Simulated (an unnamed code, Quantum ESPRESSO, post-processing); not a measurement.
# Ballistic transmission: Sb chain with one C atom in line, part 4 of 4

How well does the junction conduct in the ballistic limit? It is: Sb chain with one C atom in line.

Quantum ESPRESSO 7.5; plane-wave DFT, PBEsol, GBRV ultrasoft pseudopotentials; cross-check by the unnamed code with PAW datasets.

So far. Step 2 (SCF with pw.x): The run needed 17 iterations to bring the estimated error under 1e-07 Ry; the largest force on any atom, held or free, is 0.84 eV/Å. Step 3 (The open system): At no point does T exceed the number of channels.

## (5) The same in the unnamed code

A second code with its own PAW datasets, on the same atoms.

Level of this step: plane-wave DFT, PBEsol, unnamed-code PAW (unnamed code).

input.yaml reads:

```yaml
crystal:
  lattice:
    - [7.5, 0.0, 0.0]
    - [0.0, 7.5, 0.0]
    - [0.0, 0.0, 23.19]
  atoms:
    - { symbol: Sb, position: [0.5, 0.5, 0.0] }
    - { symbol: Sb, position: [0.5, 0.5, 0.1185855972] }
    - { symbol: Sb, position: [0.5, 0.5, 0.2371711945] }
    - { symbol: Sb, position: [0.5, 0.5, 0.3557567917] }
    - { symbol: C, position: [0.5, 0.5, 0.4407072014] }
    - { symbol: Sb, position: [0.5, 0.5, 0.525657611] }
    - { symbol: Sb, position: [0.5, 0.5, 0.6442432083] }
    - { symbol: Sb, position: [0.5, 0.5, 0.7628288055] }
    - { symbol: Sb, position: [0.5, 0.5, 0.8814144028] }
kpoints:
  mp_grid: { grid: [1, 1, 4] }
hamiltonian:
  xc: pbesol
scf:
  occupations: { method: fermi_dirac, width: 0.1 }
  convergence: { dr2_threshold: 1.0e-08 }
output:
  transmission:
    leads: [[0, 1]]
    e_range: [-2.0, 2.0]
    de: 0.05
    kmesh: [1, 1]
    reduced_basis: true
  write_potential: true
  write_density: true
  volumetric_format: npy
```

Run with:

```bash
$ dft run input.yaml --threads 2 --pin off --max-ram 4096MiB --backend cpu --events-out ev --progress --plain --runs-dir out
```

Numbers of over 12 decimals in the logs are rounded to 6 here.

The log of the run:

```text
Engine: dft, aarch64-unknown-linux-gnu
Pseudopotentials: kind: paw
Pseudopotential: Sb, paw, valence charge 15, recommended cutoff 420 eV (normal), Sb.paw
Pseudopotential: C, paw, valence charge 4, recommended cutoff 420 eV (normal), C.paw
Functional definition: PBEsol
  exchange = pbesol_x
  correlation = pbesol_c
Crystal: 9 atoms, lattice volume = 1304.438 Å³
Basis set: ecut = 420 eV, 25533 PW (Γ)
Bands: 75, of which v1, the nominal top of the filled ones, is band 62 counted from 1 (61 counted from 0)
Symmetry: 16 space group operations
Space group: P4/mmm (ITA 123), of the structure as read, at distance tolerance 1.1e-4 Å
k-points: 3 of 4
Non-local potential: Sb, projectors of the file, l = 0: 2, l = 1: 2, l = 2: 2, l = 3: 2
Non-local potential: C, projectors of the file, l = 0: 2, l = 1: 2, l = 2: 1
PAW form: soft (Blöchl's): semilocal exchange-correlation on the pseudo side does not see the compensation charge
PAW frozen core: Sb, regenerated for the run's functional, and the local potential with it (the file was generated under x = pbe(κ = 0.804, μ = 0.219515), c = pbe(β = 0.066725))
PAW frozen core: C, regenerated for the run's functional, and the local potential with it (the file was generated under x = pbe(κ = 0.804, μ = 0.219515), c = pbe(β = 0.066725))
PAW one-centre angular grid: Sb, 590 points (default); XC on 64 Gauss nodes
PAW one-centre angular grid: C, 110 points (default); XC on 64 Gauss nodes
Initial density: superposition of atomic densities (neutral atoms: chi_scale 0, normalization atom), corrected by the library's trained network
Initial wavefunctions: pseudopotential atomic-orbital guess
Functional: x = pbesol(κ = 0.804, μ = 0.123457), c = pbesol(β = 0.046)
SCF iter   1: F=—  HF=-51496.821833 eV  |F-HF|=—  |Δ(HF+E_count)|=         —  Δρ=3.50e-3  dr2=4.65e-1  ethr=1.77e-3  ⟨swp⟩=6.7  Hψ=866  notcnv=0
preconditioner: auto → LDOS  [metal: Δε(μ)=0.054 eV  Ē_g=6.422 eV  σ=0.100 eV  W_gap=0.13  n_scr=128 (ndim 8)  ℏωp=6.8 eV  f_vac=0.651  D(μ)=6.69/eV (n_scr^D=18)  β→1.0]
SCF iter   2: F=—  HF=-51496.774759 eV  |F-HF|=—  |Δ(HF+E_count)|=   4.71e-2  Δρ=1.89e-3  dr2=7.91e-2  ethr=3.75e-4  ⟨swp⟩=3.0  Hψ=391  notcnv=0
SCF iter   3: F=—  HF=-51496.763250 eV  |F-HF|=—  |Δ(HF+E_count)|=   1.15e-2  Δρ=3.82e-4  dr2=3.03e-3  ethr=6.38e-5  ⟨swp⟩=3.0  Hψ=472  notcnv=0
SCF iter   4: F=—  HF=-51496.763006 eV  |F-HF|=—  |Δ(HF+E_count)|=   2.44e-4  Δρ=9.15e-5  dr2=1.43e-4  ethr=2.44e-6  ⟨swp⟩=2.0  Hψ=396  notcnv=0
SCF iter   5: F=—  HF=-51496.763053 eV  |F-HF|=—  |Δ(HF+E_count)|=   4.68e-5  Δρ=4.06e-5  dr2=2.90e-5  ethr=1.15e-7  ⟨swp⟩=2.0  Hψ=413  notcnv=0
SCF iter   6: F=—  HF=-51496.763031 eV  |F-HF|=—  |Δ(HF+E_count)|=   2.23e-5  Δρ=7.78e-6  dr2=9.53e-7  ethr=2.34e-8  ⟨swp⟩=2.0  Hψ=413  notcnv=0
SCF iter   7: F=—  HF=-51496.762766 eV  |F-HF|=—  |Δ(HF+E_count)|=   2.65e-4  Δρ=2.71e-6  dr2=1.43e-7  ethr=7.68e-10  ⟨swp⟩=2.0  Hψ=421  notcnv=0
SCF iter   8: F=-51496.762766 eV  HF=-51496.762766 eV  |F-HF|=4.76e-9  |Δ(HF+E_count)|=   1.55e-8  Δρ=6.12e-7  dr2=5.75e-9  ethr=8.06e-12  ⟨swp⟩=4.3  Hψ=789  notcnv=0
SCF 1 converged in 8 iterations: F = -51496.762766 eV  dr2 = 5.75e-9
  greatest PAW one-centre occupation: 0.997 electrons in one spin orbital (limit 2), on the Sb atom at site 5 (counted from 0), in its partial waves of l = 2
transmission: 30 of 180 steps passed
transmission: 60 of 180 steps passed
[...]
transmission: 180 of 180 steps passed
WARN: The output density's exchange-correlation potential varies sharply where the density is thin. Do not read a vacuum level from v_tot or v_xc, or from such a field of the output density. On a cell that repeats whose density bears no net charge and no dipole along the vacuum's axis use v_es (v_loc + v_h of the components); under efield.dipole_correction with no amplitude use v_es + v_field, which holds any externa [...]
SCF converged after 8 iterations
Free energy (F): -51496.762766 eV
Harris-Foulkes:  -51496.762766 eV  (|F-HF|=4.76e-9)
Internal energy: -51496.546447 eV  (E = F + TS)
E sigma→0 (E₀):  -51496.654606 eV
Entropy (-TS):   -0.216319 eV (-24.035 meV/atom)
Fermi energy:    -2.148019 eV
--- Per-component energies (eV) ---
  E_band       = -2753.964924
  E_kinetic    = 1731.643115
  E_local      = -27445.301143  (includes V_loc(G=0)·N_el)
  E_nonlocal   = 2939.329364
  E_hartree    = 12392.467460
  E_xc         = -1131.466618
  E_vxc        = -810.175352  (∫ρ·V_xc dr)
  E_paw        = -36089.470943  (= ΣΔE_a)
  E_vpaw       = -3954.401428  (= ΣTr[D̂ρ^β])
  E_aug_tail   = -0.000008  (compensation charges beyond the density's cutoff)
  E_ewald      = -3896.423631
  E_core_change = 2.675957  (= ΣΔE_core)
  E_smearing   = -0.216319  (= −TS)
  E_closure    = -0.000000  (closes the sum)
  Σ components = -51496.762766   (vs F -51496.762766, Δ=0.00e0)
--- Band table (eV) ---
  k-point 0: bands = [... 58 lower, -2.8022, -2.6990, -2.6990, -2.5254, -1.6518, -1.4881, -1.4881, -1.4535, ... 9 higher]
  k-point 1: bands = [... 58 lower, -3.0038, -2.9695, -2.4626, -2.4626, -1.8188, -1.8188, -1.1936, -1.1216, ... 9 higher]
  k-point 2: bands = [... 58 lower, -3.1631, -3.1631, -2.1758, -2.1758, -2.1293, -2.1293, -0.8551, -0.8551, ... 9 higher]
--- Transmission ---
  basis      : 497 plane waves across, 30 finite elements along
  points     : 1, standing for a mesh of 1 x 1
  energies   : 81 from -2.000000 to 2.000000 eV about the Fermi level, 0.050000 eV apart; the leads are filled to 0.000000 eV, and channels, transmission and decay are at 0.000000 eV
  crystal 0  : Sb1, at the sites [0, 1], period 2.7500 Å, over 22.00 Å; its Hamiltonian steps by up to 33.8 meV: too much for a lead, lay more layers or, if its atoms are ordered, name the step of that order
    offset         : up to 0.0000 Å between an atom of the period and one for which it stands
    channels       : 3.000000e0 a spin
    conductance    : none, the energies end too early or step too widely for 300 K: set another output.transmission.e_range or a lower de, or, where they end at an eighth of basis.ecutwfc, a higher one
  junction   : crystal 0 to crystal 0, -0.68 to 19.76 Å
    transmission   : 2.489950e0 a spin
    error estimate : 1.459448e-4 a spin from the reduction of the transverse basis, at the most 5.581874e-4 at -1.500000 eV
    conductance    : none, the energies end too early or step too widely for 300 K: set another output.transmission.e_range or a lower de, or, where they end at an eighth of basis.ecutwfc, a higher one
```

Elapsed: 45 s, on 2 threads of Arm Neoverse V1, shared host; peak memory 1.6 GiB; 88 s of CPU time.

This step gave:

| Property | Result |
| --- | --- |
| free energy | -51496.7628 eV |
| energy at zero smearing | -51496.6546 eV |
| smearing term TS | 0.2163 eV |
| Fermi energy | -2.148 eV |
| symmetry operations | 16 |
| transmission at the Fermi level, one spin | 2.490 |
| step of the lead's Hamiltonian over a period | 33.8 meV |

Per spin. The transmission by energy, zero at the Fermi level:

```
energy (eV)  transmission
    -2.0000         0.532
    -1.7500         0.531
    -1.5000          1.08
    -1.2500          1.82
    -1.0000          2.13
    -0.7500          2.29
    -0.5000          2.39
    -0.2500          2.45
     0.0000          2.49
     0.2500          2.51
     0.3500          2.51
     0.5000          2.50
     0.7500          2.48
     1.0000          2.41
     1.2500          2.29
     1.5000          2.04
     1.7500          1.54
     2.0000         0.472
```

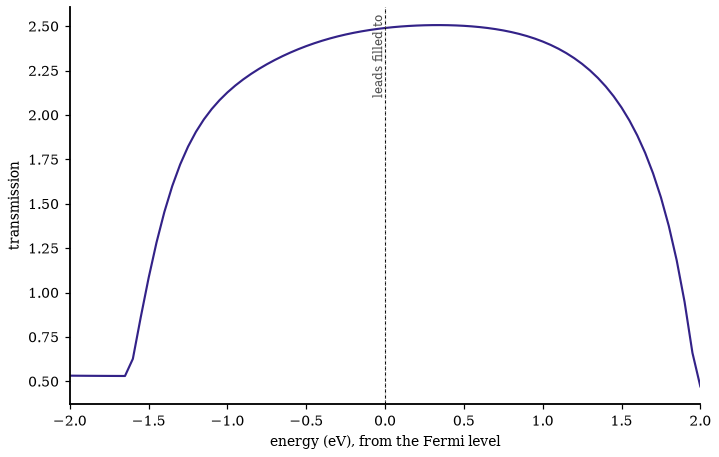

Transmission, plotted against energy.

Per spin. Table of open channels by energy, zero at the Fermi level:

```
energy (eV)  open channels
    -2.0000              1
    -1.7500              1
    -1.5000              3
    -1.2500              3
    -1.0000              3
    -0.7500              3
    -0.5000              3
    -0.2500              3
     0.0000              3
     0.2500              3
     0.5000              3
     0.7500              3
     1.0000              3
     1.2500              3
     1.5000              3
     1.7500              3
     2.0000              1
```

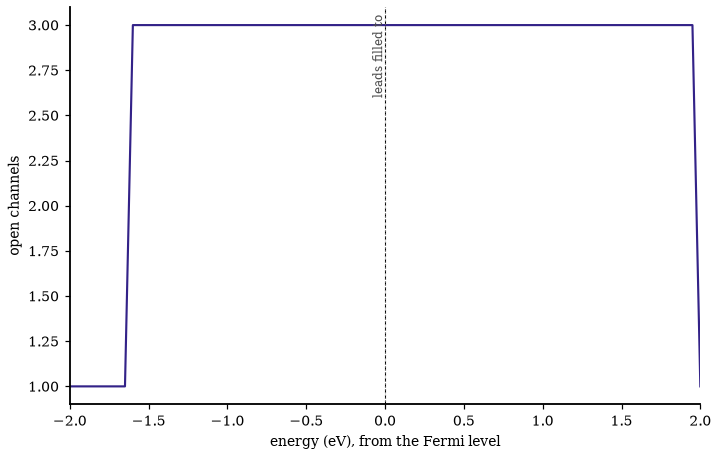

Open channels against energy.

The unnamed code finds T = 2.49 against pwcond's 2.48.

## (6) All levels side by side

All levels:

```
                   step  T at the Fermi level (per spin)  conductance (G0)  r.m.s. T(E) from the first  CPU time of the step (s)  peak memory (GiB)
                unnamed                             2.49                 -                           0                     88.02              1.574
                 pwcond                            2.482             2.482                      0.1521                         -                  -
pwcond, changed setting                            2.482             2.482                      0.1517                         -                  -
```

Per spin. Transmission against energy, zero at the Fermi level:

```
energy (eV)  unnamed  pwcond  pwcond, changed setting
    -2.0000   0.532   0.540                    0.540
    -1.8000   0.531   0.535                    0.535
    -1.5000    1.08   0.648                    0.649
    -1.3000    1.72    1.47                     1.47
    -1.0000    2.13    2.04                     2.04
    -0.8000    2.26    2.20                     2.20
    -0.5000    2.39    2.35                     2.35
    -0.3000    2.44    2.40                     2.40
     0.0000    2.49    2.48                     2.48
     0.2000    2.50    2.50                     2.50
     0.3000    2.51    2.51                     2.51
     0.5000    2.50    2.51                     2.51
     0.7000    2.48    2.50                     2.50
     1.0000    2.41    2.45                     2.45
     1.2000    2.32    2.37                     2.37
     1.5000    2.04    2.15                     2.15
     1.7000    1.67    1.87                     1.87
     2.0000   0.472   0.913                    0.912
```

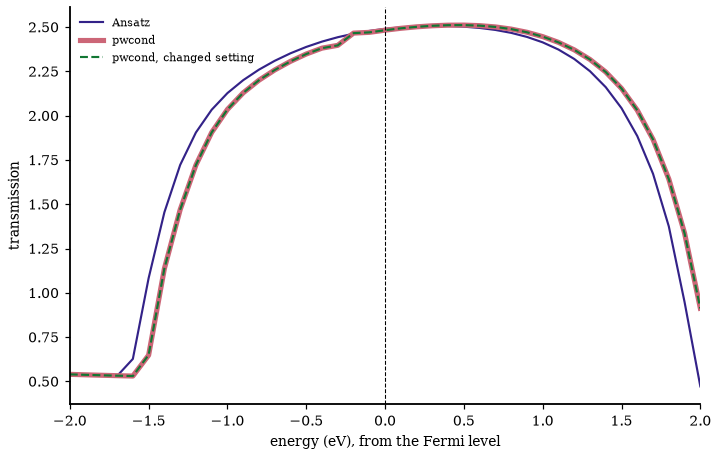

Transmission, plotted against energy.

## (7) The arithmetic

G = 2.48 × 77.48 µS = 192 µS a cell, a resistance of 5.20 kΩ.

## (8) What came out

| Quantity | Value |
| --- | --- |
| conductance from T at the Fermi level, a cell (G₀ = 2e²/h) | 2.48 G₀ |
| lead channels per spin | 3.00 |
| the same conductance by the unnamed code | 2.49 G₀ |

In words: The junction conducts 2.48 G₀ a cell at the Fermi level (PBEsol, GBRV ultrasoft). At the Fermi level the junction passes 83 % of what the leads offer. At the Fermi level pwcond and the unnamed code differ by 0.30 %, a close match. The unnamed code finds a step of 34 meV across the lead's period inside the junction cell: the lead is too short to be bulk-like, which bears on both codes. Over -2 to 2 eV, T lies between 0.53 and 2.5 per spin. The geometry is as built, not relaxed, and the leads are short.

[Logs are printed without paths, hosts, clocks, repeated set-up lines and the standing remarks that a program may print on its own settings, such as how far it seeks lower states.]

[Hosts, paths, dates, database ids (printed as entryN), source tags and the programs' standing remarks are cut or masked in the printed files.]

[Maps of the electrostatic potential energy from the unnamed code leave out the sawtooth potential of an applied field or a dipole correction, so their vacuum need not be flat; planar profiles and work functions include it.]
